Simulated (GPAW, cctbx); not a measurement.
# What bonds do to a routine refinement of CO₂

CO₂ in the tetragonal space group P4₂/mnm; a = 5.154 Å and c = 2.144 Å. X-ray intensities were simulated from a PBE density from GPAW (a 550 eV cutoff and 4 × 4 × 9 k-points), with known thermal motion and noise (60,000 counts for the strongest reflection, and 1.5 % on top), and then refined in cctbx with spherical atoms, as is usual. The goodness of fit tells how far the misfit exceeds the noise, for three ranges of the data; d is the spacing of the reflecting planes. On the right, in the same colours: how far the refined displacement parameters U lie from the true ones.

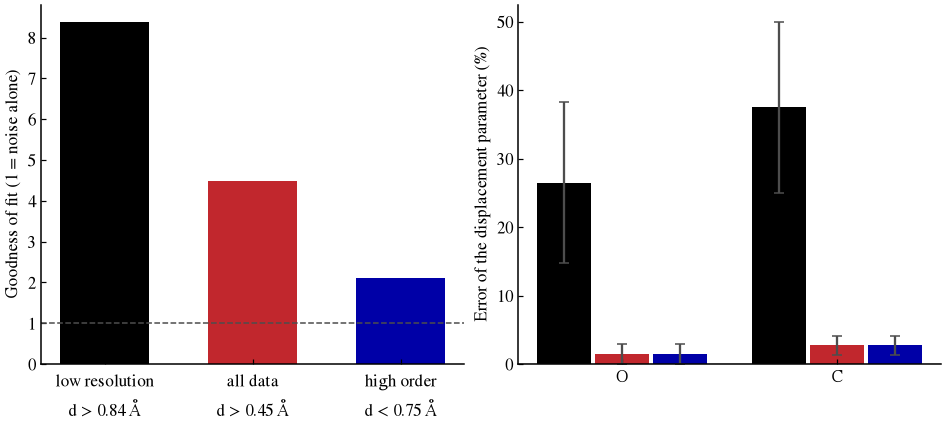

With the low-resolution data alone the goodness of fit is 8.4, with the high-order data 2.1. The misfit shrinks towards high angles but doesn't vanish. U of C comes out 38 % too large from the low-resolution data (0.0099 instead of 0.0072 Å²) and 3 % too large from the high-order data.

The run says nothing on whether this crystal structure is the stable one.

Run times and hardware (CO2), on shared hosts:

| program | run | level | atoms | k-mesh | cutoff | hardware | runs | wall time |
| --- | --- | --- | --- | --- | --- | --- | --- | --- |
| GPAW | SCF and density | PBE | 6 | 9×4×4 | 550 eV | 4 MPI ranks of Arm Neoverse N1 | 1 | 15 s |
| cctbx | simulated reflections | – | – | – | – | 1 thread of Arm Neoverse N1 | 1 | 0.45 s |
| cctbx | refinement | – | – | – | – | 1 thread of Arm Neoverse N1 | 3 | 0.59 to 0.61 s each |

Each time is that of one step. Some steps read the files of earlier runs, which need not all be listed here.
